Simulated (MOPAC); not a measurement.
Geometry relaxation of SnH2ClO (charge +1)

System: SnH2ClO, charge +1.
Method: PM7, closed shell, dispersion built in (MOPAC 23.2.5).

The geometry was optimised with PM7.

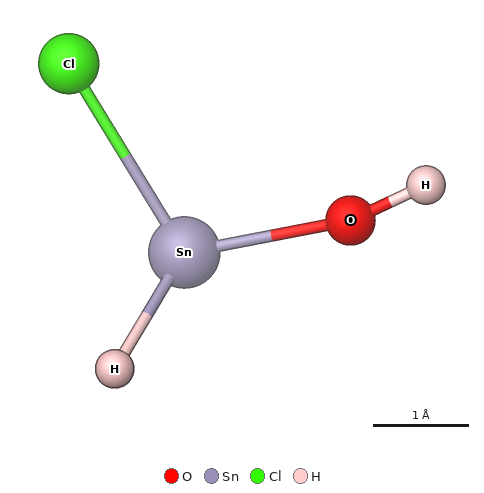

**Figure 1.** The starting structure (ball-and-stick view, seen on its broad side). Sticks mark near contacts. Bond lengths as drawn: Cl–Sn 2.36 Å, H–O 0.89 Å, H–Sn 1.71 Å and O–Sn 1.85 Å.

**Input (run.mop)**
```
PM7 CHARGE=1 CYCLES=200 GNORM=0.05 AUX(PRECISION=6) T=10M THREADS=1
PM7 optimise

O     -1.164417 +1    -0.190379 +1    -0.487986 +1
Sn     0.656578 +1     0.119388 +1    -0.399943 +1
Cl     1.493004 +1    -1.188067 +1     1.377452 +1
H     -1.969260 +1    -0.565387 +1    -0.484255 +1
H      1.033897 +1     1.750945 +1    -0.046668 +1
```

Hardware: 1 thread of Intel Xeon @ 2.50GHz (Skylake/Cascade Lake), 64 GiB of memory available, shared host.

Launched with:
```bash
mopac run.mop
```

**What the program printed**
```
MOPAC v23.2.5
PM7 CALCULATION RESULTS

 *  PM7        - The PM7 Hamiltonian to be used
 *
 *
 *
 *                 CHARGE ON SYSTEM = +1
 *
 *
 *
 *  THREADS=1  - MULTI-THREADING NOT USED
 *  CYCLES=    - DO A MAXIMUM OF 200 STEPS
 *  GNORM      - EXIT WHEN GRADIENT NORM DROPS BELOW 0.050
 *  AUX        - OUTPUT AUXILIARY INFORMATION
PM7 CHARGE=1 CYCLES=200 GNORM=0.05 AUX(PRECISION=6) T=10M THREADS=1
 PM7 optimise

   ATOM   CHEMICAL          X               Y               Z
  NUMBER   SYMBOL      (ANGSTROMS)     (ANGSTROMS)     (ANGSTROMS)

     1       O         -1.16441700  *  -0.19037900  *  -0.48798600  *
     2      Sn          0.65657800  *   0.11938800  *  -0.39994300  *
     3      Cl          1.49300400  *  -1.18806700  *   1.37745200  *
     4       H         -1.96926000  *  -0.56538700  *  -0.48425500  *
     5       H          1.03389700  *   1.75094500  *  -0.04666800  *

          CARTESIAN COORDINATES

    NO.       ATOM           X           Y           Z

     1         O         -1.1644     -0.1904     -0.4880
     2        Sn          0.6566      0.1194     -0.3999
     3        Cl          1.4930     -1.1881      1.3775
     4         H         -1.9693     -0.5654     -0.4843
     5         H          1.0339      1.7509     -0.0467

           Empirical Formula: H2 O Sn Cl  =     5 atoms

      MOLECULAR POINT GROUP   :   C1

      RHF CALCULATION, NO. OF DOUBLY OCCUPIED LEVELS = 9

          Geometry optimization using EF

          DIAGONAL MATRIX USED AS START HESSIAN
```

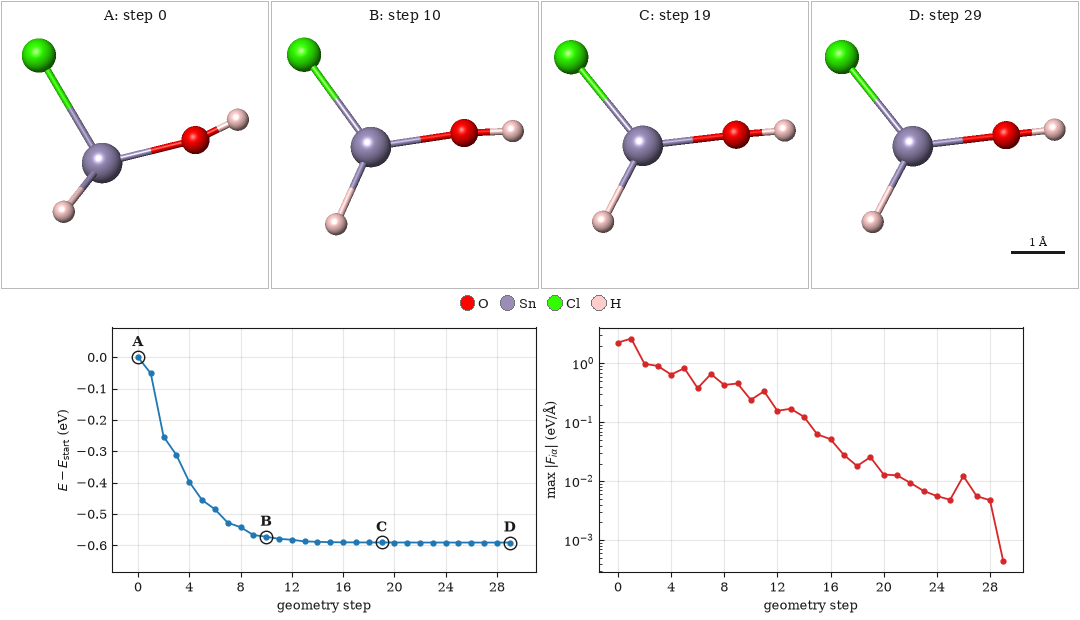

**Figure 2.** Frames of the relaxation (ball-and-stick view, seen at a tilt) above the curves, on which the letters mark them (steps are counted from 0).

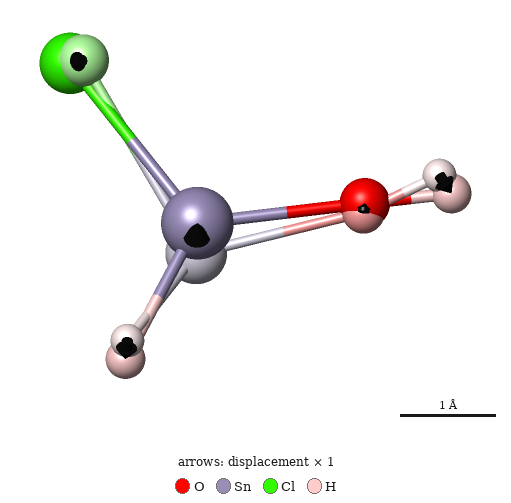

**Figure 3.** Start (faint) and end (solid) with the displacements as black arrows, at true length (ball-and-stick view, seen at a tilt). The two geometries are laid on each other by the best rigid fit. Sn2 moves most after the best rigid fit: 0.54 Å. Largest moves by element: Sn 0.54 Å, H 0.25 Å, Cl 0.22 Å, O 0.10 Å. Distances before and after: Sn2–Cl3 2.360 → 2.279 Å, O1–Sn2 1.849 → 1.778 Å, O1–H4 0.888 → 0.920 Å, Sn2–H5 1.711 → 1.743 Å. Among the angles that change: Sn2–O1–H4 164.4° → 179.6°, O1–Sn2–Cl3 107.0° → 118.5°, Cl3–Sn2–H5 107.1° → 118.3°. After 29 geometry steps the energy has fallen by 0.591 eV. Largest force component: 2.3 eV/Å at the start, 0.00044 eV/Å at the end. (Atoms are counted from 1 in the order of the input.)

```
 CYCLE:     1 TIME:   0.008 TIME LEFT: 10.00M  GRAD.:    94.703 HEAT:  131.6275
 CYCLE:     2 TIME:   0.004 TIME LEFT: 10.00M  GRAD.:   105.625 HEAT:  130.4383
 CYCLE:     3 TIME:   0.004 TIME LEFT: 10.00M  GRAD.:    39.202 HEAT:  125.7877
 CYCLE:     4 TIME:   0.004 TIME LEFT: 10.00M  GRAD.:    37.183 HEAT:  124.4334
 CYCLE:     5 TIME:   0.000 TIME LEFT: 10.00M  GRAD.:    27.729 HEAT:  122.4634
 CYCLE:     6 TIME:   0.004 TIME LEFT: 10.00M  GRAD.:    28.135 HEAT:  121.1242
 CYCLE:     7 TIME:   0.004 TIME LEFT: 10.00M  GRAD.:    16.210 HEAT:  120.4506
 CYCLE:     8 TIME:   0.000 TIME LEFT: 10.00M  GRAD.:    22.121 HEAT:  119.4614
 CYCLE:     9 TIME:   0.004 TIME LEFT: 10.00M  GRAD.:    18.010 HEAT:  119.1292
 CYCLE:    10 TIME:   0.004 TIME LEFT: 10.00M  GRAD.:    12.588 HEAT:  118.5559
 CYCLE:    11 TIME:   0.000 TIME LEFT: 10.00M  GRAD.:     7.830 HEAT:  118.4221
 CYCLE:    12 TIME:   0.004 TIME LEFT: 10.00M  GRAD.:    11.204 HEAT:  118.2737
 CYCLE:    13 TIME:   0.004 TIME LEFT: 10.00M  GRAD.:     6.952 HEAT:  118.2036
 CYCLE:    14 TIME:   0.004 TIME LEFT: 10.00M  GRAD.:     6.391 HEAT:  118.0844
 CYCLE:    15 TIME:   0.000 TIME LEFT: 10.00M  GRAD.:     4.845 HEAT:  118.0545
 CYCLE:    16 TIME:   0.004 TIME LEFT: 10.00M  GRAD.:     2.472 HEAT:  118.0239
 CYCLE:    17 TIME:   0.004 TIME LEFT: 10.00M  GRAD.:     2.210 HEAT:  118.0170
 CYCLE:    18 TIME:   0.000 TIME LEFT: 10.00M  GRAD.:     1.390 HEAT:  118.0088
 CYCLE:    19 TIME:   0.004 TIME LEFT: 10.00M  GRAD.:     0.984 HEAT:  118.0057
 CYCLE:    20 TIME:   0.004 TIME LEFT: 10.00M  GRAD.:     1.171 HEAT:  118.0056
 CYCLE:    21 TIME:   0.000 TIME LEFT: 10.00M  GRAD.:     0.704 HEAT:  118.0022
 CYCLE:    22 TIME:   0.004 TIME LEFT: 10.00M  GRAD.:     0.610 HEAT:  118.0015
 CYCLE:    23 TIME:   0.004 TIME LEFT: 10.00M  GRAD.:     0.376 HEAT:  117.9999
 CYCLE:    24 TIME:   0.004 TIME LEFT: 10.00M  GRAD.:     0.278 HEAT:  117.9997
 CYCLE:    25 TIME:   0.000 TIME LEFT: 10.00M  GRAD.:     0.237 HEAT:  117.9995
 CYCLE:    26 TIME:   0.004 TIME LEFT: 10.00M  GRAD.:     0.254 HEAT:  117.9993
 CYCLE:    27 TIME:   0.004 TIME LEFT: 10.00M  GRAD.:     0.436 HEAT:  117.9985
 CYCLE:    28 TIME:   0.000 TIME LEFT: 10.00M  GRAD.:     0.217 HEAT:  117.9984
 CYCLE:    29 TIME:   0.004 TIME LEFT: 10.00M  GRAD.:     0.178 HEAT:  117.9984
 CYCLE:    30 TIME:   0.004 TIME LEFT: 10.00M  GRAD.:     0.015 HEAT:  117.9983

     GRADIENT =  0.01538 IS LESS THAN CUTOFF =  0.05000

 -------------------------------------------------------------------------------
 PM7 CHARGE=1 CYCLES=200 GNORM=0.05 AUX(PRECISION=6) T=10M THREADS=1
 PM7 optimise

     GEOMETRY OPTIMISED USING EIGENVECTOR FOLLOWING (EF).
     SCF FIELD WAS ACHIEVED

                              PM7 CALCULATION

          FINAL HEAT OF FORMATION =        117.99831 KCAL/MOL =     493.70492 KJ/MOL

          COSMO AREA              =        110.16 SQUARE ANGSTROMS
          COSMO VOLUME            =         97.99 CUBIC ANGSTROMS

          GRADIENT NORM           =          0.01538          =       0.00688 PER ATOM
          IONIZATION POTENTIAL    =         15.934974 EV
          HOMO LUMO ENERGIES (EV) =        -15.935 -5.804
          NO. OF FILLED LEVELS    =          9
          MOLECULAR WEIGHT        =        172.1582         POINT GROUP:  Cs

          MOLECULAR DIMENSIONS (Angstroms)

            Atom       Atom       Distance
            H     4   Cl     3     4.28414
            H     5   Cl     3     2.99593
           Sn     2    O     1     0.00049

          SCF CALCULATIONS        =         31

          WALL-CLOCK TIME         =      0.098 SECONDS
          COMPUTATION TIME        =      0.067 SECONDS

   ATOM   CHEMICAL          X               Y               Z
  NUMBER   SYMBOL      (ANGSTROMS)     (ANGSTROMS)     (ANGSTROMS)

     1       O         -1.13541168  *  -0.22711717  *  -0.62859776  *
     2      Sn          0.54377537  *   0.15632446  *  -0.18683672  *
     3      Cl          1.62276976  *  -1.21853470  *   1.27540534  *
     4       H         -2.00435285  *  -0.42062719  *  -0.86027922  *
     5       H          1.40790551  *   1.53243387  *  -0.81775965  *

                             CARTESIAN COORDINATES

   1    O       -1.135411682    -0.227117167    -0.628597756
   2   Sn        0.543775367     0.156324463    -0.186836725
   3   Cl        1.622769761    -1.218534705     1.275405345
   4    H       -2.004352847    -0.420627193    -0.860279218
   5    H        1.407905512     1.532433869    -0.817759648

           Empirical Formula: H2 O Sn Cl  =     5 atoms

      MOLECULAR POINT GROUP   :   Cs

                  EIGENVALUES
 -33.25651 -29.97820 -23.95889 -20.41386 -18.77954 -18.76348 -17.36534 -16.15318
 -15.93497  -5.80430  -5.25267  -3.45842  -2.22663   1.79479  64.25803  64.54384
  64.68345  65.56857  65.57426

              NET ATOMIC CHARGES AND DIPOLE CONTRIBUTIONS

  ATOM NO.   TYPE          CHARGE      No. of ELECS.   s-Pop       p-Pop       d-Pop
    1          O          -0.926221        6.9262     1.61841     5.30781
    2         Sn           1.404975        2.5950     0.81507     1.77995
    3         Cl          -0.138664        7.1387     1.99029     5.14679     0.00159
    4          H           0.470788        0.5292     0.52921
    5          H           0.189122        0.8109     0.81088
 DIPOLE           X         Y         Z       TOTAL
 POINT-CHG.     1.504     4.076    -2.317     4.924
 HYBRID        -2.577    -1.381    -0.099     2.926
 SUM           -1.073     2.694    -2.416     3.775

          ATOMIC ORBITAL ELECTRON POPULATIONS

     Atom    s        px        py        pz      x^2-y^2     xz        z^2       yz        xy
    1  O   1.61841   1.50329   1.91703   1.88749
    2 Sn   0.81507   0.59942   0.74118   0.43935
    3 Cl   1.99029   1.80158   1.70002   1.64519   0.00050   0.00042   0.00029   0.00017   0.00021
    4  H   0.52921
    5  H   0.81088

 *                    *
 * JOB ENDED NORMALLY *
 *                    *

 TOTAL JOB TIME:             0.10 SECONDS

 == MOPAC DONE ==
```

**Trajectory as extended XYZ (Å, eV, eV/Å), 19 of the 30 frames kept, from step=0 to step=29**
```
5
Properties=species:S:1:pos:R:3:forces:R:3 step=0 energy=5.70791
O    -1.1644   -0.1904   -0.4880    2.2675   0.2894  -0.4681
Sn    0.6566    0.1194   -0.3999   -1.7753  -1.2627   1.9518
Cl    1.4930   -1.1881    1.3775   -0.2455   0.5613  -1.2295
H    -1.9693   -0.5654   -0.4843   -0.6075  -0.1748   0.0616
H     1.0339    1.7509   -0.0467    0.3609   0.5868  -0.3157
5
Properties=species:S:1:pos:R:3:forces:R:3 step=2 energy=5.45467
O    -1.1121   -0.1663   -0.5459   -0.8465  -0.6698  -0.2809
Sn    0.6269    0.0981   -0.3478    0.0296   0.3102   0.9869
Cl    1.5098   -1.1710    1.3367    0.1299  -0.0921  -0.2760
H    -1.9742   -0.5468   -0.4694    0.3864   0.3189  -0.1108
H     1.0536    1.7668   -0.1550    0.3006   0.1328  -0.3192
5
Properties=species:S:1:pos:R:3:forces:R:3 step=3 energy=5.39594
O    -1.1327   -0.1821   -0.5663    0.8774  -0.0941  -0.1504
Sn    0.6293    0.1049   -0.3292   -0.9081   0.0168   0.6016
Cl    1.5151   -1.1781    1.3298    0.1852  -0.1404  -0.1339
H    -1.9637   -0.5177   -0.4694   -0.5011  -0.0871  -0.0644
H     1.0671    1.7678   -0.2352    0.3466   0.3047  -0.2529
5
Properties=species:S:1:pos:R:3:forces:R:3 step=5 energy=5.25244
O    -1.1083   -0.2156   -0.6540   -0.0453  -0.1142   0.2699
Sn    0.5905    0.1333   -0.2479    0.1972   0.8315  -0.0207
Cl    1.5596   -1.2238    1.3127    0.0836   0.0651  -0.1140
H    -1.9838   -0.4332   -0.4984   -0.2965  -0.1119  -0.2711
H     1.1473    1.7806   -0.6367    0.0611  -0.6705   0.1359
5
Properties=species:S:1:pos:R:3:forces:R:3 step=6 energy=5.22323
O    -1.1046   -0.2226   -0.6393   -0.1988  -0.1289   0.2190
Sn    0.5917    0.1392   -0.2489    0.0408   0.3812   0.1289
Cl    1.5557   -1.2250    1.3102    0.0877   0.0867  -0.1334
H    -1.9926   -0.4378   -0.5273   -0.1190  -0.0684  -0.2530
H     1.1514    1.7560   -0.6404    0.1893  -0.2705   0.0385
5
Properties=species:S:1:pos:R:3:forces:R:3 step=8 energy=5.16593
O    -1.1007   -0.2587   -0.6047   -0.4227  -0.0361   0.0403
Sn    0.5840    0.1661   -0.2192   -0.3724  -0.0865   0.0342
Cl    1.5606   -1.2396    1.2902    0.1214   0.1094  -0.0735
H    -2.0184   -0.4212   -0.7044    0.4322   0.0172  -0.0429
H     1.2159    1.6776   -0.8057    0.2414  -0.0041   0.0419
5
Properties=species:S:1:pos:R:3:forces:R:3 step=10 energy=5.13527
O    -1.1210   -0.2538   -0.5854    0.0641   0.0281  -0.0983
Sn    0.5667    0.1655   -0.2017   -0.2413   0.0351   0.0055
Cl    1.5860   -1.2332    1.2795    0.1019   0.0488  -0.0179
H    -1.9835   -0.4072   -0.8625   -0.0366  -0.0275   0.0438
H     1.2984    1.6125   -0.8509    0.1120  -0.0844   0.0669
5
Properties=species:S:1:pos:R:3:forces:R:3 step=11 energy=5.12883
O    -1.1306   -0.2368   -0.5964    0.0717  -0.0121  -0.1028
Sn    0.5489    0.1585   -0.1904    0.2247   0.1574   0.0706
Cl    1.6122   -1.2250    1.2763    0.0309   0.0346  -0.0210
H    -1.9648   -0.3967   -0.9183   -0.3374  -0.0646  -0.0210
H     1.3564    1.5620   -0.8545    0.0102  -0.1153   0.0742
5
Properties=species:S:1:pos:R:3:forces:R:3 step=13 energy=5.12062
O    -1.1321   -0.2332   -0.6157    0.0293   0.0033  -0.0371
Sn    0.5490    0.1578   -0.1865   -0.1704  -0.0920   0.0198
Cl    1.6165   -1.2218    1.2751    0.0521  -0.0099   0.0272
H    -1.9928   -0.4020   -0.8884   -0.0405  -0.0155   0.0217
H     1.3631    1.5410   -0.8426    0.1295   0.1141  -0.0316
5
Properties=species:S:1:pos:R:3:forces:R:3 step=14 energy=5.11933
O    -1.1343   -0.2290   -0.6325   -0.1145  -0.0066  -0.0214
Sn    0.5406    0.1580   -0.1762   -0.0344   0.0023  -0.0901
Cl    1.6302   -1.2212    1.2735    0.0052   0.0099   0.0141
H    -2.0043   -0.3966   -0.8994    0.1246   0.0073   0.0522
H     1.3935    1.5135   -0.8667    0.0191  -0.0129   0.0453
5
Properties=species:S:1:pos:R:3:forces:R:3 step=16 energy=5.11770
O    -1.1370   -0.2218   -0.6350    0.0131  -0.0043   0.0151
Sn    0.5405    0.1534   -0.1810   -0.0178  -0.0389  -0.0064
Cl    1.6320   -1.2178    1.2761   -0.0089   0.0062  -0.0009
H    -2.0028   -0.4007   -0.8835   -0.0364  -0.0148  -0.0014
H     1.3941    1.5194   -0.8363    0.0501   0.0518  -0.0064
5
Properties=species:S:1:pos:R:3:forces:R:3 step=18 energy=5.11721
O    -1.1378   -0.2197   -0.6345    0.0076  -0.0169   0.0152
Sn    0.5422    0.1510   -0.1857    0.0043   0.0182  -0.0023
Cl    1.6300   -1.2165    1.2782   -0.0121   0.0040  -0.0111
H    -2.0072   -0.4061   -0.8676   -0.0162  -0.0050  -0.0057
H     1.3945    1.5341   -0.8159    0.0165  -0.0003   0.0039
5
Properties=species:S:1:pos:R:3:forces:R:3 step=19 energy=5.11721
O    -1.1387   -0.2238   -0.6285   -0.0032  -0.0108  -0.0223
Sn    0.5420    0.1531   -0.1848   -0.0229   0.0072  -0.0049
Cl    1.6291   -1.2167    1.2762   -0.0048  -0.0033   0.0001
H    -2.0046   -0.4055   -0.8846    0.0242   0.0051   0.0257
H     1.4032    1.5282   -0.8210    0.0068   0.0018   0.0014
5
Properties=species:S:1:pos:R:3:forces:R:3 step=21 energy=5.11703
O    -1.1380   -0.2229   -0.6316    0.0009  -0.0085   0.0008
Sn    0.5425    0.1524   -0.1859   -0.0117   0.0099  -0.0028
Cl    1.6286   -1.2166    1.2772   -0.0087   0.0007  -0.0066
H    -2.0074   -0.4067   -0.8711    0.0126   0.0000   0.0073
H     1.4008    1.5326   -0.8153    0.0068  -0.0021   0.0013
5
Properties=species:S:1:pos:R:3:forces:R:3 step=23 energy=5.11695
O    -1.1364   -0.2269   -0.6298    0.0020   0.0069   0.0026
Sn    0.5432    0.1542   -0.1869   -0.0012   0.0027   0.0012
Cl    1.6255   -1.2171    1.2764   -0.0036  -0.0016  -0.0025
H    -2.0072   -0.4080   -0.8647    0.0023  -0.0069  -0.0001
H     1.4050    1.5338   -0.8132    0.0005  -0.0011  -0.0013
5
Properties=species:S:1:pos:R:3:forces:R:3 step=24 energy=5.11694
O    -1.1364   -0.2267   -0.6294   -0.0020   0.0040  -0.0014
Sn    0.5431    0.1543   -0.1866   -0.0007   0.0045   0.0000
Cl    1.6256   -1.2171    1.2761   -0.0017  -0.0035   0.0002
H    -2.0064   -0.4087   -0.8668    0.0023  -0.0056   0.0023
H     1.4050    1.5328   -0.8149    0.0021   0.0006  -0.0012
5
Properties=species:S:1:pos:R:3:forces:R:3 step=26 energy=5.11690
O    -1.1351   -0.2275   -0.6280   -0.0123  -0.0010  -0.0062
Sn    0.5436    0.1565   -0.1865    0.0064   0.0041  -0.0021
Cl    1.6226   -1.2184    1.2749    0.0043  -0.0054   0.0064
H    -2.0035   -0.4204   -0.8626    0.0008  -0.0005   0.0025
H     1.4088    1.5309   -0.8192    0.0007   0.0028  -0.0006
5
Properties=species:S:1:pos:R:3:forces:R:3 step=27 energy=5.11689
O    -1.1353   -0.2272   -0.6282   -0.0056  -0.0013  -0.0034
Sn    0.5437    0.1564   -0.1867    0.0034   0.0026  -0.0009
Cl    1.6227   -1.2185    1.2752    0.0021  -0.0028   0.0031
H    -2.0038   -0.4209   -0.8614   -0.0001   0.0004   0.0014
H     1.4083    1.5317   -0.8184    0.0002   0.0011  -0.0002
5
Properties=species:S:1:pos:R:3:forces:R:3 step=29 energy=5.11689
O    -1.1354   -0.2271   -0.6286   -0.0002   0.0002   0.0004
Sn    0.5438    0.1563   -0.1868    0.0001  -0.0001  -0.0001
Cl    1.6228   -1.2185    1.2754    0.0000  -0.0002  -0.0001
H    -2.0044   -0.4206   -0.8603    0.0001   0.0000  -0.0003
H     1.4079    1.5324   -0.8178    0.0000   0.0001   0.0000
```

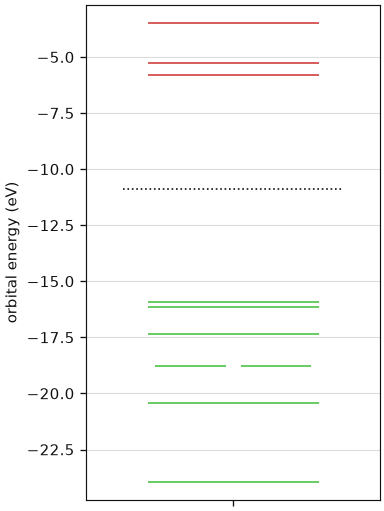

**Figure 4.** Orbital energies near the frontier; the dotted line parts filled from empty levels, and levels within 0.02 eV of each other stand side by side. Highest filled −15.93 eV, lowest empty −5.80 eV, 10.13 eV apart.

**Results in brief**

| quantity | value |
| --- | --- |
| outcome | converged |
| heat of formation | 118.00 kcal/mol |
| basis functions | 19 |
| largest force | 0.001 eV/Å |
| HOMO | −15.94 eV |
| LUMO | −5.80 eV |
| peak memory | 0.11 GiB |

MOPAC's energies along a path are heats of formation.
